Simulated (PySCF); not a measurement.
# C4H8 (isobutene): levels of theory compared

Wanted: a comparison of 5 runs (HF/STO-3G, HF/cc-pVDZ, HF/def2-TZVP, B3LYP/6-31G*, PBE0/def2-TZVP) of C4H8 (isobutene). 

Program for the calculation: PySCF 2.14.0.

## Step 1: Starting point

C4H8: 12 atoms, total charge 0, spin state singlet. As SMILES, `C=C(C)C`. The coordinates come from a GFN2-xTB relaxation.

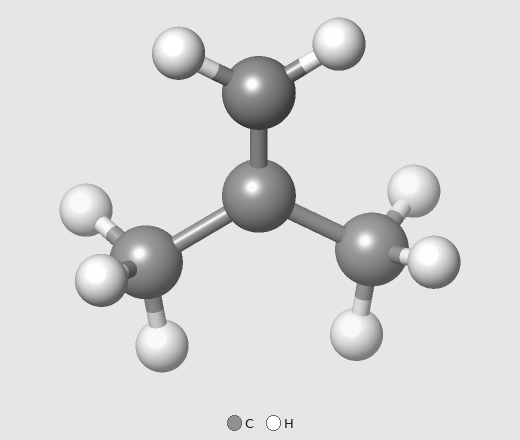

Viewed from a chosen angle; carbon grey, hydrogen white.

## Step 2: Energy and gradient at HF/STO-3G (run 1)

Contents of calc.py:

```python
from pyscf import gto

mol = gto.M(
    atom='''
C     -1.696199     2.243955    -0.498680
C     -0.206736     0.281229    -0.061529
C      0.351678    -0.574930     2.590663
C      0.973814    -1.170534    -2.201984
H     -2.118232     2.872403    -2.387291
H     -2.559974     3.294152     1.015047
H     -1.384716    -1.134573     3.542877
H      1.191151     0.957279     3.679089
H      1.644742    -2.170237     2.612036
H     -0.483033    -1.981983    -3.408442
H      2.121803     0.077082    -3.368380
H      2.165740    -2.693823    -1.513425
''',
    basis='sto-3g',
    verbose=3,
    max_memory=1860,
    unit='bohr',
)

calc0 = mol.RHF()
calc0.conv_tol = 1e-10
calc0.kernel()
if not calc0.converged:
    calc0 = calc0.newton().run(calc0.mo_coeff, calc0.mo_occ)

e_tot = calc0.e_tot
print('E(%s) = %.9f' % ('HF', e_tot))
grad = calc0.nuc_grad_method().kernel()
calc0.analyze()
```

Started as:

```console
$ OMP_NUM_THREADS=1 python calc.py
```

Output:

```text
converged SCF energy = -154.238637343543
[... 12 lines left out ...]
MO #3   energy= -11.0306066838926  occ= 2
[... 4 lines left out ...]
MO #8   energy= -0.674462190032535 occ= 2
[... 4 lines left out ...]
MO #13  energy= -0.486822099219409 occ= 2
[... 4 lines left out ...]
MO #18  energy= 0.610731858377753  occ= 0
[... 4 lines left out ...]
MO #23  energy= 0.747216772966315  occ= 0
[... 4 lines left out ...]
MO #28  energy= 1.05328385953709   occ= 0
[... 13 lines left out ...]
Dipole moment(X, Y, Z, Debye):  0.21929, -0.30239,  0.06607
```

It took 1.9 s on 1 thread of Intel Xeon at 2.70GHz, shared host; peak memory 0.12 GiB.

## Step 3: Energy and forces at HF/cc-pVDZ (run 2)

Contents of calc.py:

```python
# C=C(C)C
import pyscf.grad
from pyscf import gto, scf

mol = gto.M(
    atom='''
C     -1.696199     2.243955    -0.498680
C     -0.206736     0.281229    -0.061529
C      0.351678    -0.574930     2.590663
C      0.973814    -1.170534    -2.201984
H     -2.118232     2.872403    -2.387291
H     -2.559974     3.294152     1.015047
H     -1.384716    -1.134573     3.542877
H      1.191151     0.957279     3.679089
H      1.644742    -2.170237     2.612036
H     -0.483033    -1.981983    -3.408442
H      2.121803     0.077082    -3.368380
H      2.165740    -2.693823    -1.513425
''',
    verbose=3,
    spin=0,
    charge=0,
    basis='cc-pvdz',
    unit='bohr',
    max_memory=1860,
)

myscf = scf.RHF(mol)
myscf.conv_tol = 1e-10
myscf.kernel()
if not myscf.converged:
    myscf = myscf.newton().run(myscf.mo_coeff, myscf.mo_occ)

etot = myscf.e_tot
print('Final energy', etot)
grad = myscf.Gradients().kernel()
myscf.analyze()
```

Started as:

```console
$ OMP_NUM_THREADS=1 python calc.py
```

Output:

```text
converged SCF energy = -156.114903851535
[... 20 lines left out ...]
MO #11  energy= -0.58370484227803  occ= 2
[... 16 lines left out ...]
MO #28  energy= 0.470662541058311  occ= 0
[... 16 lines left out ...]
MO #45  energy= 0.949828239121559  occ= 0
[... 16 lines left out ...]
MO #62  energy= 1.73660599777792   occ= 0
[... 16 lines left out ...]
MO #79  energy= 2.29229797570678   occ= 0
[... 16 lines left out ...]
MO #96  energy= 3.31660752806317   occ= 0
[... 13 lines left out ...]
Dipole moment(X, Y, Z, Debye):  0.31334, -0.43156,  0.09414
```

Wall time 11 s (1 thread of Intel Xeon at 2.70GHz, shared host); peak memory 0.2 GiB.

Run 3 isn't shown in full; the table further down has it.

## Step 4: Energy and forces at B3LYP/6-31G(d) (Cartesian functions) (run 4)

Contents of job.py:

```python
import pyscf.grad
from pyscf import gto, dft

mol = gto.M(
    atom=[
    ('C', (-0.897590, 1.187450, -0.263890)),
    ('C', (-0.109400, 0.148820, -0.032560)),
    ('C', (0.186100, -0.304240, 1.370920)),
    ('C', (0.515320, -0.619420, -1.165240)),
    ('H', (-1.120920, 1.520010, -1.263300)),
    ('H', (-1.354680, 1.743190, 0.537140)),
    ('H', (-0.732760, -0.600390, 1.874810)),
    ('H', (0.630330, 0.506570, 1.946890)),
    ('H', (0.870360, -1.148440, 1.382230)),
    ('H', (-0.255610, -1.048820, -1.803670)),
    ('H', (1.122810, 0.040790, -1.782470)),
    ('H', (1.146060, -1.425510, -0.800870)),
],
    max_memory=1860,
    cart=True,
    verbose=4,
    basis='6-31g*',
)

calc0 = dft.RKS(mol)
calc0.xc = 'b3lyp'
calc0.grids.level = 5
calc0.conv_tol = 1e-10
calc0.kernel()
if not calc0.converged:
    calc0 = calc0.newton().run(calc0.mo_coeff, calc0.mo_occ)

etot = calc0.e_tot
print(f'total energy: {etot:.8f} hartree')
grad = calc0.Gradients().kernel()
dip = calc0.dip_moment()
pop, q = calc0.mulliken_pop()
```

Started as:

```console
$ OMP_NUM_THREADS=1 python job.py
```

Output:

```text
PySCF version 2.14.0

[... 79 lines left out ...]
converged SCF energy = -157.218273114201
total energy: -157.21827311 hartree
[... 12 lines left out ...]
Dipole moment(X, Y, Z, Debye):  0.27457, -0.38158,  0.08293
[... 89 lines left out ...]
charge of   11H =      0.14578
```

Run time: 25 s. Hardware: 1 thread of Intel Xeon at 2.70GHz, shared host; peak memory 0.77 GiB.

## Step 5: Energy and forces at PBE0/def2-TZVP (run 5)

Contents of input.py:

```python
from pyscf import gto, dft

mol = gto.Mole()
mol.atom = '''
C       -0.897590       1.187450      -0.263890
C       -0.109400       0.148820      -0.032560
C        0.186100      -0.304240       1.370920
C        0.515320      -0.619420      -1.165240
H       -1.120920       1.520010      -1.263300
H       -1.354680       1.743190       0.537140
H       -0.732760      -0.600390       1.874810
H        0.630330       0.506570       1.946890
H        0.870360      -1.148440       1.382230
H       -0.255610      -1.048820      -1.803670
H        1.122810       0.040790      -1.782470
H        1.146060      -1.425510      -0.800870
'''
mol.max_memory = 1860
mol.verbose = 4
mol.basis = 'def2-tzvp'
mol.build()

calc0 = dft.RKS(mol)
calc0.xc = 'pbe0'
calc0.grids.level = 5
calc0.conv_tol = 1e-10
calc0.kernel()
if not calc0.converged:
    calc0 = calc0.newton().run(calc0.mo_coeff, calc0.mo_occ)

energy = calc0.e_tot
print('Final energy', energy)
grad = calc0.nuc_grad_method().kernel()
calc0.analyze()
```

Started as:

```console
$ OMP_NUM_THREADS=1 python input.py
```

Output:

```text
PySCF version 2.14.0

[... 118 lines left out ...]
MO #17  energy= 0.0108488046707365 occ= 0
[... 30 lines left out ...]
MO #48  energy= 0.541341914916045  occ= 0
[... 30 lines left out ...]
MO #79  energy= 1.56302934155158   occ= 0
[... 30 lines left out ...]
MO #110 energy= 2.55577351697417   occ= 0
[... 30 lines left out ...]
MO #141 energy= 3.43974187969274   occ= 0
[... 30 lines left out ...]
MO #172 energy= 23.0141766567531   occ= 0
[... 187 lines left out ...]
Dipole moment(X, Y, Z, Debye):  0.30187, -0.41765,  0.09098
```

Wall time 1.9 min (1 thread of Intel Xeon at 2.70GHz, shared host); peak memory 2.3 GiB.

## Step 6: All runs side by side

```tsv
run	level	Cartesian functions	integration grid	energy (Eh)	dipole moment (D)	HOMO energy (eV)	LUMO energy (eV)	wall time
1	HF/STO-3G	no	–	-154.238637	0.38	-7.92	8.73	1.9 s
2	HF/cc-pVDZ	no	–	-156.114904	0.54	-9.21	4.47	11 s
3	HF/def2-TZVP	no	–	-156.161561	0.57	-9.28	3.80	64 s
4	B3LYP/6-31G* (Cartesian functions)	yes	5	-157.218273	0.48	-6.32	0.64	25 s
5	PBE0/def2-TZVP	no	5	-157.072306	0.52	-6.86	0.30	1.9 min
```

## Step 7: What came out

| quantity | value |
| --- | --- |
| run 5: total energy | -157.07231 Eh |
| run 5: dipole moment | 0.52 D |
| run 5: HOMO energy | -6.86 eV |
| run 5: LUMO energy | 0.30 eV |
| run 5: HOMO–LUMO gap | 7.15 eV |
| run 5: largest force on an atom | 0.306 eV/Å |

**Reading.** The dipole moment (its size) runs from 0.38 D (HF/STO-3G) to 0.57 D (HF/def2-TZVP). The HOMO–LUMO gap runs from 6.96 eV (B3LYP/6-31G*) to 16.65 eV (HF/STO-3G). The two ends differ in method and basis. Totals of different functionals can't be ranked against each other. In run 1 the basis is minimal, so the values are rough. All runs together took 3.6 min, the longest 1.9 min.
